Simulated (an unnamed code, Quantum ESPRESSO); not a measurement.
# Thickness dependence of 2H-CrSe2, part 2 of 9

What does each added layer of 2H-CrSe2 bring in screening, and what does it do to the gap?

Quantum ESPRESSO 7.5; plane-wave DFT, PBE, GBRV ultrasoft pseudopotentials; geometry by the unnamed code with PAW datasets.

So far: Starting point; Relaxation with the unnamed code, 1 layer.

## Step 3: Self-consistent run, 1 layer: no field

The zero-field run is the reference. tefield and dipfield are on already, so that all runs share k-points and boundary.

Level of this step: plane-wave DFT, PBE, GBRV ultrasoft pseudopotentials (Quantum ESPRESSO 7.5).

n1.f0.in

```
&control
  prefix = 'n1.f0'
  outdir = './out'
  pseudo_dir = './pseudo'
  calculation = 'scf'
  tprnfor = .true.
  tefield = .true.
  dipfield = .true.
/
&system
  ibrav = 0
  nat = 3
  ntyp = 2
  ecutwfc = 40
  ecutrho = 200
  occupations = 'smearing'
  smearing = 'fd'
  degauss = 0.004
  edir = 3
  emaxpos = 0.97
  eopreg = 0.04
  eamp = 0.0
  nbnd = 17
/
&electrons
  conv_thr = 1e-09
  mixing_beta = 0.4
  electron_maxstep = 120
  mixing_mode = 'plain'
/
ATOMIC_SPECIES
  Se  78.9710  se_pbe_v1.uspp.F.UPF
  Cr  51.9961  cr_pbe_v1.5.uspp.F.UPF
CELL_PARAMETERS angstrom
  3.20971282077087 -0.00000000000000 0.00000000000000
  -1.60485641038543 2.77969284164018 -0.00000000000000
  0.00000000000000 -0.00000000000000 20.26872513370000
ATOMIC_POSITIONS crystal
  Se  0.333333333333 0.666666666667 0.422520503223
  Cr  0.000000000000 -0.000000000000 0.500000081631
  Se  0.333333333333 0.666666666667 0.577479415146
K_POINTS automatic
  12 12 1 0 0 0
```

Run with:

```
$ OMP_NUM_THREADS=1 mpirun -n 4 pw.x -nk 4 -in n1.f0.in > n1.f0.out
```

The log of the run:

```text
Program PWSCF v.7.5 starts
[citation notice left out]

     Parallel version (MPI & OpenMP), running on       4 processor cores
     Number of MPI processes:                 4
     Threads/MPI process:                     1

     MPI processes distributed on     1 nodes
[...]
Current dimensions of program PWSCF are:
     Max number of different atomic species (ntypx) = 10
     Max number of k-points (npk) =  40000
     Max angular momentum in pseudopotentials (lmaxx) =  4
     Presently no symmetry can be used with electric field

     K-points division:     npool     =       4
     Subspace diagonalization in iterative solution of the eigenvalue problem:
     a serial algorithm will be used

     G-vector sticks info
     --------------------
     sticks:   dense  smooth     PW     G-vecs:    dense   smooth      PW
     Sum         511     409    139                58379    41627    8195

     Using Slab Decomposition

     bravais-lattice index     =            0
     lattice parameter (alat)  =       6.0655  a.u.
     unit-cell volume          =    1220.3545 (a.u.)^3
     number of atoms/cell      =            3
     number of atomic types    =            2
     number of electrons       =        26.00
     number of Kohn-Sham states=           17
     kinetic-energy cutoff     =      40.0000  Ry
     charge density cutoff     =     200.0000  Ry
     scf convergence threshold =      1.0E-09
     mixing beta               =       0.4000
     number of iterations used =            8  plain     mixing
     Exchange-correlation=  SLA  PW   PBX  PBC
                           (   1   4   3   4   0   0   0)

     celldm(1)=   6.065478  celldm(2)=   0.000000  celldm(3)=   0.000000
     celldm(4)=   0.000000  celldm(5)=   0.000000  celldm(6)=   0.000000

     crystal axes: (cart. coord. in units of alat)
               a(1) = (   1.000000  -0.000000   0.000000 )
               a(2) = (  -0.500000   0.866025  -0.000000 )
               a(3) = (   0.000000  -0.000000   6.314810 )

     reciprocal axes: (cart. coord. in units 2 pi/alat)
               b(1) = (  1.000000  0.577350  0.000000 )
               b(2) = (  0.000000  1.154701  0.000000 )
               b(3) = (  0.000000  0.000000  0.158358 )

     PseudoPot. # 1 for Se read from file:
     ./pseudo/se_pbe_v1.uspp.F.UPF
     Pseudo is Ultrasoft + core correction, Zval =  6.0
     Generated by new atomic code, or converted to UPF format
     Using radial grid of  877 points,  6 beta functions with:
                l(1) =   0
                l(2) =   0
                l(3) =   1
                l(4) =   1
                l(5) =   2
                l(6) =   2
     Q(r) pseudized with  8 coefficients,  rinner =    1.300   1.300   1.300
                                                       1.300   1.300

     PseudoPot. # 2 for Cr read from file:
     ./pseudo/cr_pbe_v1.5.uspp.F.UPF
     Pseudo is Ultrasoft + core correction, Zval = 14.0
     Generated by new atomic code, or converted to UPF format
     Using radial grid of  857 points,  6 beta functions with:
                l(1) =   0
                l(2) =   0
                l(3) =   1
                l(4) =   1
                l(5) =   2
                l(6) =   2
     Q(r) pseudized with  8 coefficients,  rinner =    0.950   0.950   0.950
                                                       0.950   0.950

     atomic species   valence    mass     pseudopotential
     Se                6.00    78.97100     Se( 1.00)
     Cr               14.00    51.99610     Cr( 1.00)

     No symmetry found

   Cartesian axes

     site n.     atom                  positions (alat units)
         1        Se     tau(   1) = (  -0.0000000   0.5773503   2.6681365  )
         2        Cr     tau(   2) = (   0.0000000  -0.0000000   3.1574053  )
         3        Se     tau(   3) = (  -0.0000000   0.5773503   3.6466725  )

     number of k points=    74  Fermi-Dirac smearing, width (Ry)=  0.0040
                       cart. coord. in units 2pi/alat
        k(    1) = (   0.0000000   0.0000000   0.0000000), wk =   0.0138889
        k(    2) = (   0.0000000   0.0962250   0.0000000), wk =   0.0277778
        k(    3) = (   0.0000000   0.1924501   0.0000000), wk =   0.0277778
        k(    4) = (   0.0000000   0.2886751   0.0000000), wk =   0.0277778
        k(    5) = (   0.0000000   0.3849002   0.0000000), wk =   0.0277778
        k(    6) = (   0.0000000   0.4811252   0.0000000), wk =   0.0277778
        k(    7) = (   0.0000000  -0.5773503   0.0000000), wk =   0.0138889
        k(    8) = (   0.0833333   0.0481125   0.0000000), wk =   0.0277778
        k(    9) = (   0.0833333   0.1443376   0.0000000), wk =   0.0277778
        k(   10) = (   0.0833333   0.2405626   0.0000000), wk =   0.0277778
[...]
k(   74) = (  -0.5000000  -0.8660254   0.0000000), wk =   0.0138889

     Dense  grid:    58379 G-vectors     FFT dimensions: (  27,  27, 180)

     Smooth grid:    41627 G-vectors     FFT dimensions: (  25,  25, 160)

     Check: negative core charge=   -0.000001

     Initial potential from superposition of free atoms

     starting charge      24.9998, renormalised to      26.0000

     negative rho (up, down):  3.301E-03 0.000E+00

     Adding external electric field

     Computed dipole along edir(3) :
        Dipole                0.0000 Ry au,          0.0000 Debye
        Dipole field          0.0000 Ry au,

        Potential amp.       -0.0000 Ry
        Total length         36.7702 bohr

     Starting wfcs are   18 randomized atomic wfcs

     Self-consistent Calculation

     iteration #  1     ecut=    40.00 Ry     beta= 0.40
     Davidson diagonalization with overlap
     ethr =  1.00E-02,  avg # of iterations =  3.1

     negative rho (up, down):  3.782E-03 0.000E+00

     Adding external electric field

     Computed dipole along edir(3) :
        Dipole               -0.0002 Ry au,         -0.0005 Debye
        Dipole field         -0.0000 Ry au,

        Potential amp.        0.0002 Ry
        Total length         36.7702 bohr

     total energy              =    -262.64550711 Ry
     estimated scf accuracy    <       0.61760747 Ry

     iteration #  2     ecut=    40.00 Ry     beta= 0.40
[...]
negative rho (up, down):  3.594E-03 0.000E+00

[...]
Dipole                0.0000 Ry au,          0.0000 Debye
[...]
total energy              =    -262.79106477 Ry
     estimated scf accuracy    <       0.35852516 Ry

     iteration #  4     ecut=    40.00 Ry     beta= 0.40
[...]
negative rho (up, down):  3.552E-03 0.000E+00

[...]
Dipole               -0.0001 Ry au,         -0.0003 Debye
[...]
total energy              =    -262.79921876 Ry
     estimated scf accuracy    <       0.03079984 Ry

     iteration #  5     ecut=    40.00 Ry     beta= 0.40
[...]
negative rho (up, down):  3.486E-03 0.000E+00

[...]
Dipole                0.0007 Ry au,          0.0019 Debye
[...]
total energy              =    -262.80294508 Ry
     estimated scf accuracy    <       0.01728711 Ry

     iteration #  6     ecut=    40.00 Ry     beta= 0.40
[...]
negative rho (up, down):  3.488E-03 0.000E+00

[...]
Dipole               -0.0040 Ry au,         -0.0100 Debye
[...]
total energy              =    -262.80494313 Ry
     estimated scf accuracy    <       0.00166268 Ry

     iteration #  7     ecut=    40.00 Ry     beta= 0.40
[...]
negative rho (up, down):  3.484E-03 0.000E+00

[...]
Dipole                0.0018 Ry au,          0.0046 Debye
[...]
total energy              =    -262.80518334 Ry
     estimated scf accuracy    <       0.00024358 Ry

     iteration #  8     ecut=    40.00 Ry     beta= 0.40
[...]
negative rho (up, down):  3.480E-03 0.000E+00

[...]
Dipole                0.0001 Ry au,          0.0003 Debye
[...]
total energy              =    -262.80519161 Ry
     estimated scf accuracy    <       0.00015831 Ry

     iteration #  9     ecut=    40.00 Ry     beta= 0.40
[...]
negative rho (up, down):  3.479E-03 0.000E+00

[...]
Dipole               -0.0003 Ry au,         -0.0008 Debye
[...]
total energy              =    -262.80521181 Ry
     estimated scf accuracy    <       0.00000114 Ry

     iteration # 10     ecut=    40.00 Ry     beta= 0.40
[...]
negative rho (up, down):  3.480E-03 0.000E+00

[...]
Dipole               -0.0001 Ry au,         -0.0003 Debye
[...]
total energy              =    -262.80522253 Ry
     estimated scf accuracy    <       0.00000178 Ry

     iteration # 11     ecut=    40.00 Ry     beta= 0.40
[...]
negative rho (up, down):  3.480E-03 0.000E+00

[...]
Dipole               -0.0000 Ry au,         -0.0001 Debye
[...]
total energy              =    -262.80522234 Ry
     estimated scf accuracy    <       0.00000158 Ry

     iteration # 12     ecut=    40.00 Ry     beta= 0.40
[...]
negative rho (up, down):  3.481E-03 0.000E+00

[...]
Dipole                0.0000 Ry au,          0.0000 Debye
[...]
total energy              =    -262.80522244 Ry
     estimated scf accuracy    <       0.00000006 Ry

     iteration # 13     ecut=    40.00 Ry     beta= 0.40
[...]
negative rho (up, down):  3.481E-03 0.000E+00

[...]
Dipole               -0.0000 Ry au,         -0.0000 Debye
[...]
total energy              =    -262.80522246 Ry
     estimated scf accuracy    <          1.7E-09 Ry

     iteration # 14     ecut=    40.00 Ry     beta= 0.40
[...]
negative rho (up, down):  3.481E-03 0.000E+00

[...]
Dipole               -0.0000 Ry au,         -0.0000 Debye
[...]
End of self-consistent calculation

          k = 0.0000 0.0000 0.0000 (  5141 PWs)   bands (ev):

   -72.2684 -43.6415 -43.5877 -43.5877 -15.4222 -14.3460  -6.1994  -2.5974
    -2.3715  -2.3715  -1.6106  -1.6106  -0.9111   2.0913   2.0913   2.2247
     2.2247

          k = 0.0000 0.0962 0.0000 (  5171 PWs)   bands (ev):

   -72.2679 -43.6405 -43.5928 -43.5889 -15.3224 -14.2667  -6.0927  -2.6986
    -2.6184  -2.3166  -1.7293  -1.6084  -0.9309   1.6759   1.7394   2.0393
     2.1359

          k = 0.0000 0.1925 0.0000 (  5197 PWs)   bands (ev):

   -72.2667 -43.6378 -43.6066 -43.5922 -15.0330 -14.0374  -5.7916  -3.3228
    -3.0185  -2.1625  -2.0259  -1.7627  -1.0362   0.9889   1.1081   1.5936
     2.2318

          k = 0.0000 0.2887 0.0000 (  5209 PWs)   bands (ev):

   -72.2649 -43.6342 -43.6255 -43.5967 -14.5892 -13.6872  -5.3763  -4.3250
    -3.7018  -2.3823  -2.0662  -1.9406  -1.2701   0.5824   1.0830   1.0984
     2.3190

          k = 0.0000 0.3849 0.0000 (  5230 PWs)   bands (ev):

   -72.2632 -43.6442 -43.6306 -43.6012 -14.0654 -13.2788  -5.5767  -4.7541
    -4.6448  -2.6980  -2.2322  -1.7026  -1.4722   0.4857   0.6452   1.4860
     2.3722

          k = 0.0000 0.4811 0.0000 (  5228 PWs)   bands (ev):

   -72.2619 -43.6580 -43.6280 -43.6045 -13.6030 -12.9256  -6.4005  -5.4254
    -4.4568  -2.9095  -2.2851  -1.5150  -1.4831   0.3552   0.4892   1.9286
     2.3959

[...]
the Fermi energy is    -0.3517 ev

!    total energy              =    -262.80522246 Ry
     estimated scf accuracy    <          6.6E-10 Ry
     smearing contrib. (-TS)   =      -0.00000390 Ry
     internal energy E=F+TS    =    -262.80521856 Ry

     The total energy is F=E-TS. E is the sum of the following terms:
     one-electron contribution =   -1179.46854771 Ry
     hartree contribution      =     590.69571146 Ry
     xc contribution           =     -81.88388940 Ry
     ewald contribution        =     407.85150710 Ry
     electric field correction =       0.00000000 Ry

     convergence has been achieved in  14 iterations

     negative rho (up, down):  3.481E-03 0.000E+00

     Forces acting on atoms (cartesian axes, Ry/au):

     atom    1 type  1   force =     0.00000000    0.00000000   -0.00022733
     atom    2 type  2   force =     0.00000004    0.00000004   -0.00000248
     atom    3 type  1   force =    -0.00000004   -0.00000004    0.00022982

     Total force =     0.000323     Total SCF correction =     0.000018

[...]
=------------------------------------------------------------------------------=
   JOB DONE.
=------------------------------------------------------------------------------=
```

Numbers from this step:

| Property | Result |
| --- | --- |
| free energy | -3575.6472 eV |
| Fermi energy | -0.3517 eV |
| dipole along the normal | 0 e·Å |
| valence top, on the run's zero | -0.7325 eV |
| conduction bottom, on the run's zero | 0.02660 eV |
| gap by band count | 0.7591 eV |

The run needed 14 iterations to bring the estimated error under 1e-09 Ry; the largest force on any atom, held or free, is 0.01 eV/Å.

## Step 4: Electrostatic potential, 1 layer

plot_num = 11 writes the bare and Hartree potential. It leaves out exchange and correlation, which fade slowly, so it flattens close to the surface.

n1.f0.pot.in

```
&inputpp
  prefix = 'n1.f0'
  outdir = './out'
  filplot = 'n1.f0.pot.dat'
  plot_num = 11
/
```

Run with:

```
$ OMP_NUM_THREADS=1 mpirun -n 4 pp.x -in n1.f0.pot.in > n1.f0.pot.out
```

The log of the run:

```text
[banner, memory and clock lines left out]
Program POST-PROC v.7.5 starts

          URL

     ./out/n1.f0.save/

     IMPORTANT: XC functional enforced from input :
     Exchange-correlation= PBE
                           (   1   4   3   4   0   0   0)
     Any further DFT definition will be discarded
     Please, verify this is what you really want

     Check: negative core charge=   -0.000001

     negative rho (up, down):  3.481E-03 0.000E+00

     Adding external electric field

     Computed dipole along edir(3) :
        Dipole               -0.0000 Ry au,         -0.0000 Debye
        Dipole field         -0.0000 Ry au,

        Potential amp.        0.0000 Ry
        Total length         36.7702 bohr

     Calling punch_plot, plot_num =  11

     Adding external electric field

     Computed dipole along edir(3) :
        Dipole               -0.0000 Ry au,         -0.0000 Debye
        Dipole field         -0.0000 Ry au,

        Potential amp.        0.0000 Ry
        Total length         36.7702 bohr

     Writing data to file  n1.f0.pot.dat
     Message from routine chdens:
     namelist plot not found or invalid, exiting
```

Numbers from this step:

* slope of the potential above: 4.59e-5 eV/Å
* upper vacuum line continued to the top atoms, over the valence top: 5.260 eV
* slope of the potential below: -3.42e-5 eV/Å
* lower vacuum line continued to the bottom atoms, over the valence top: 5.260 eV
* vacuum level at the upper face over the valence top of the mesh: 5.260 eV
* vacuum level at the lower face over the valence top of the mesh: 5.260 eV

Electrostatic potential energy of an electron, with the sawtooth; zero at the highest filled level of the SCF mesh. Potential energy, planar mean against z:

```csv
z (Å),"potential energy, planar mean (eV)"
0,5.26
1,5.26
2,5.26
3,5.26
4,5.26
5,5.26
6,5.23
7,4.71
8,-5.32
9,-10.5
10,-15.7
11,-5.33
12,-13.0
13,4.03
14,5.20
15,5.26
16,5.26
17,5.26
18,5.26
19,5.26
20,5.26
```

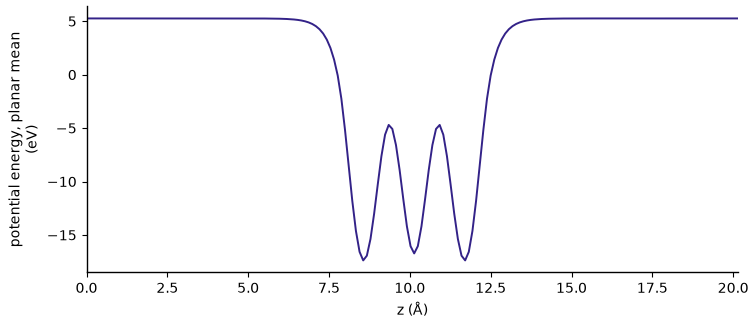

Potential energy, planar mean, plotted against z.

## Step 5: Self-consistent run, 1 layer: field 0.1 V/Å

eamp is the field in Hartree atomic units (1 a.u. = 51.42 V/Å). With dipfield on, it is the field in the vacuum beside an isolated sheet. The run starts from the density of the one before.

n1.f1.in, as its differences from the input of step 3:

```diff
@@ -1,3 +1,3 @@
 &control
-  prefix = 'n1.f0'
+  prefix = 'n1.f1'
   outdir = './out'
@@ -21,3 +21,3 @@
   eopreg = 0.04
-  eamp = 0.0
+  eamp = 0.00194469
   nbnd = 17
@@ -29,2 +29,3 @@
   mixing_mode = 'plain'
+  startingpot = 'file'
 /
```

Run with:

```
$ cp -r out/n1.f0.save out/n1.f1.save
$ OMP_NUM_THREADS=1 mpirun -n 4 pw.x -nk 4 -in n1.f1.in > n1.f1.out
```

The log of the run:

```text
[banner, memory and clock lines left out]
Program PWSCF v.7.5 starts
[...]
number of electrons       =        26.00
     number of Kohn-Sham states=           17
     kinetic-energy cutoff     =      40.0000  Ry
     charge density cutoff     =     200.0000  Ry
[...]
number of k points=    74  Fermi-Dirac smearing, width (Ry)=  0.0040
[...]
Dense  grid:    58379 G-vectors     FFT dimensions: (  27,  27, 180)
[...]
The initial density is read from file :
[...]
negative rho (up, down):  3.481E-03 0.000E+00
[...]
Starting wfcs are   18 randomized atomic wfcs
[...]
negative rho (up, down):  3.482E-03 0.000E+00
[...]
estimated scf accuracy    <       0.01101649 Ry
[...]
negative rho (up, down):  3.518E-03 0.000E+00
[...]
estimated scf accuracy    <       0.16665351 Ry
[...]
negative rho (up, down):  3.496E-03 0.000E+00
[...]
estimated scf accuracy    <       0.00019651 Ry
[...]
negative rho (up, down):  3.485E-03 0.000E+00
[...]
estimated scf accuracy    <       0.00003553 Ry
[...]
negative rho (up, down):  3.482E-03 0.000E+00
[...]
estimated scf accuracy    <       0.00000309 Ry
[...]
negative rho (up, down):  3.481E-03 0.000E+00
[...]
estimated scf accuracy    <       0.00000005 Ry
[...]
negative rho (up, down):  3.480E-03 0.000E+00
[...]
estimated scf accuracy    <       0.00000003 Ry
[...]
negative rho (up, down):  3.480E-03 0.000E+00
[...]
estimated scf accuracy    <          2.6E-09 Ry
[...]
negative rho (up, down):  3.480E-03 0.000E+00
[...]
Computed dipole along edir(3) :
        Dipole                0.0510 Ry au,          0.1297 Debye
        Dipole field          0.0005 Ry au,
        E field amplitude [Ha a.u.]:  1.9447E-03
        Potential amp.        0.1044 Ry
        Total length         36.7702 bohr
[...]
the Fermi energy is    -0.3374 ev
!    total energy              =    -262.80532172 Ry
     estimated scf accuracy    <          1.9E-10 Ry
     smearing contrib. (-TS)   =      -0.00000390 Ry
     internal energy E=F+TS    =    -262.80531782 Ry
[...]
one-electron contribution =   -1179.46778731 Ry
     hartree contribution      =     590.69503490 Ry
     xc contribution           =     -81.88390083 Ry
     ewald contribution        =     407.85150710 Ry
     electric field correction =      -0.00017167 Ry
     convergence has been achieved in   9 iterations
     negative rho (up, down):  3.480E-03 0.000E+00
[...]
Total force =     0.000632     Total SCF correction =     0.000030
[...]
```

Numbers from this step:

- free energy: -3575.6486 eV
- Fermi energy: -0.3374 eV
- dipole along the normal: 0.02700 e·Å
- valence top, on the run's zero: -0.7181 eV
- conduction bottom, on the run's zero: 0.04093 eV

## Step 6: Potential by pp.x, 1 layer

n1.f1.pot.in

```
&inputpp
  prefix = 'n1.f1'
  outdir = './out'
  filplot = 'n1.f1.pot.dat'
  plot_num = 11
/
```

Run with:

```
$ OMP_NUM_THREADS=1 mpirun -n 4 pp.x -in n1.f1.pot.in > n1.f1.pot.out
```

This step gave:

```
slope of the potential above                                          : 0.1000 eV/Å
upper vacuum line continued to the top atoms, over the valence top    : 5.144 eV
slope of the potential below                                          : 0.09996 eV/Å
lower vacuum line continued to the bottom atoms, over the valence top : 5.377 eV
```

The slope in the vacuum is 0.100 eV/Å for an applied 0.10 V/Å, as it should be.

(Continued in part 3 of 9.)

[Logs are printed without paths, hosts, clocks, repeated set-up lines and the standing remarks that a program may print on its own settings, such as how far it seeks lower states.]

[Hosts, paths, dates, database ids (printed as entryN), source tags and the programs' standing remarks are cut or masked in the printed files.]

[Maps of the electrostatic potential energy from the unnamed code leave out the sawtooth potential of an applied field or a dipole correction, so their vacuum need not be flat; planar profiles and work functions include it.]
